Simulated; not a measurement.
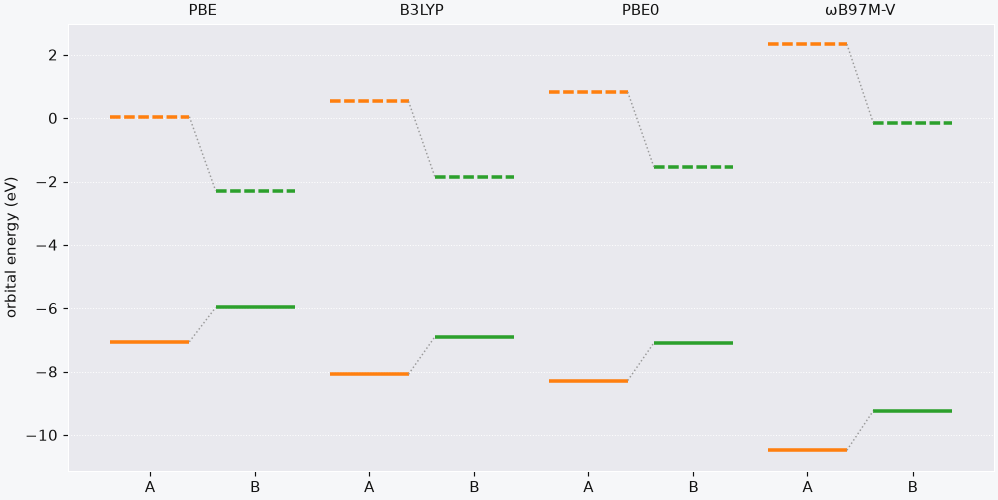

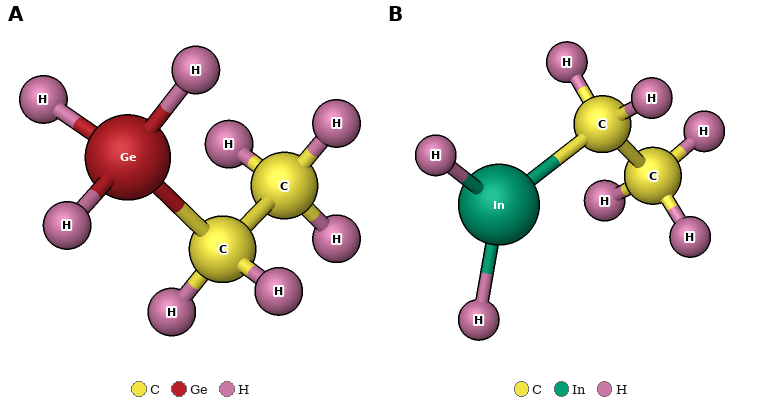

One change: A, C₂H₈Ge (SMILES C[CH2][GeH3]), becomes B, C₂H₇In (SMILES C[CH2][InH2]). GeH₃ on C is replaced by InH₂. HOMO (solid) and LUMO (dashed) computed in def2-TZVPP at PBE0-D4/def2-TZVP geometries, both minima by their frequencies, gas phase. Empty levels above zero depend strongly on the basis.

What does the change do to HOMO and LUMO?

Answer. PBE: the HOMO rises by 1.08 eV, the LUMO falls by 2.33 eV, and the separation goes from 7.10 to 3.69 eV. B3LYP: the HOMO rises by 1.18 eV, the LUMO falls by 2.37 eV, and the separation goes from 8.61 to 5.06 eV. PBE0: the HOMO rises by 1.19 eV, the LUMO falls by 2.38 eV, and the separation goes from 9.11 to 5.53 eV. ωB97M-V: the HOMO rises by 1.24 eV, the LUMO falls by 2.47 eV, and the separation goes from 12.81 to 9.10 eV.

Do the functionals agree on the effect?

Answer. They agree on the direction for both levels; the HOMO shift lies between 1.08 and 1.24 eV and the LUMO shift between −2.47 and −2.33 eV, while the separations themselves differ by up to 5.7 eV between functionals.

Known limits of this run: core potentials past krypton; spin-orbit coupling is left out, and with In it can shift these values.
